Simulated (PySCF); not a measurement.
BCl$_{2}$H$_{7}$Si$_{4}$ (SMILES ClB(Cl)[SiH]1[SiH2][SiH2][SiH2]1)

The calculation's input:

```
{"job": {"kind": "uv", "xc": "wB97X-D", "basis": "def2-SVPD", "nstates": 8, "ntriplets": 3}, "charge": 0, "multiplicity": 1}
Cl    -4.230922     0.138496    -0.170391
B     -2.566190     0.577177    -0.025170
Cl    -2.235257     2.263633     0.266544
Si    -1.067553    -0.656719    -0.163056
Si     0.644530     0.024107    -1.667497
Si     2.160831     0.244222     0.124819
Si     0.501327    -0.515242     1.619009
H     -1.537604    -2.032474    -0.408714
H      0.363164     1.236738    -2.445816
H      0.988641    -0.955745    -2.704544
H      3.403787    -0.536334     0.051978
H      2.665258     1.602444     0.369268
H      0.771059    -1.779521     2.314253
H      0.138252     0.388747     2.717587
```

Command:

```sh
OMP_NUM_THREADS=1 python probes_run.py task.json out
```

Geometry: GFN2-xTB.

These are results of wB97X-D/def2-SVPD, SCF density, gas phase in PySCF, not measurements.

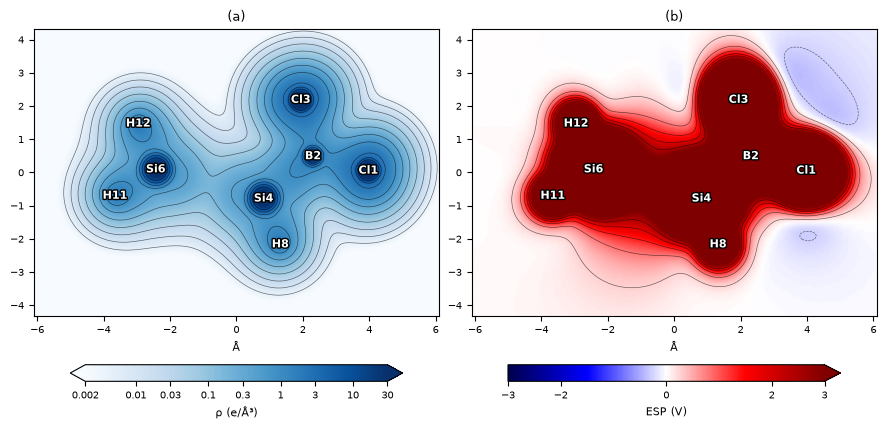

Figure 1. (a) electron density; (b) electrostatic potential on the plane of atoms Cl3, B2 and Si4.

Question: What does the map show?

Answer: The section cuts through Cl, B, Si and H sites.
B–Cl (1.73 Å): the density is about 1.4 e/Å³ at the midpoint.
Si–B (1.95 Å): ρ is about 0.86 e/Å³ halfway.
Si–H (1.47 Å): ρ is about 0.76 e/Å³ halfway.
In this plane, outside the dense part of the molecule, the potential is most negative (−0.4 V) near Cl3.

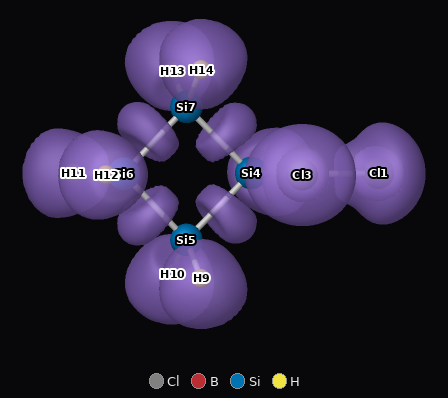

Figure 2. Isosurface of the ELF at 0.75 (purple), seen across its widest extent. Core shells and regions of very low density are left out.

Question: Where are the electrons localised?

Answer: At this value the surface marks out one region between bonded B–Si atoms (shared pairs), four regions between bonded Si–Si atoms (shared pairs), seven regions around hydrogen nuclei and two regions on Cl in which the atom's valence shell and bonds are merged.


B–Cl (1.73 Å): the ELF peaks at about 0.90 between the atoms; a shared but strongly polarised pair. Si–B (1.95 Å): the ELF peaks at about 1 between the atoms, as expected for a shared electron pair.

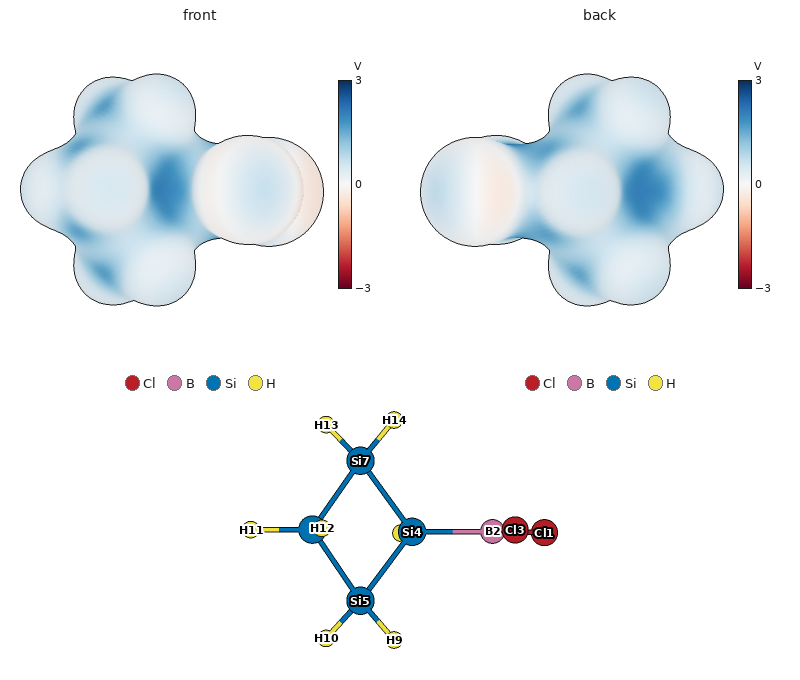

Figure 3. The molecular electrostatic potential painted on the density surface at 0.004 e/bohr³, seen from the front and from behind; the colour scale runs from red (negative) to blue (positive). The bare structure is drawn below in the same view.

Question: Describe the electrostatic potential map.

Answer: The most negative region (about −0.3 V, or −7 kcal/mol for a unit charge) lies over Cl1 and Cl3, the most positive (about +2.0 V, or +46 kcal/mol for a unit charge) over the B and Si atoms. Cl1 shows a σ-hole: about +0.7 V, or +16 kcal/mol for a unit charge at the tip opposite its bond, against about −0.1 V on its flanks. Cl3 shows a σ-hole: about +0.7 V, or +16 kcal/mol for a unit charge at the tip opposite its bond, against about 0.0 V on its flanks.

Question: What dipole moment does the calculation give?

Answer: Its dipole moment is 0.92 D.

Cost: the TDDFT wB97X-D/def2-SVPD run behind this (14 atoms in its input) took 62 s of wall time on one thread of Arm Neoverse V2, with a peak memory of 0.98 GiB. The host was shared, so the time is rough.
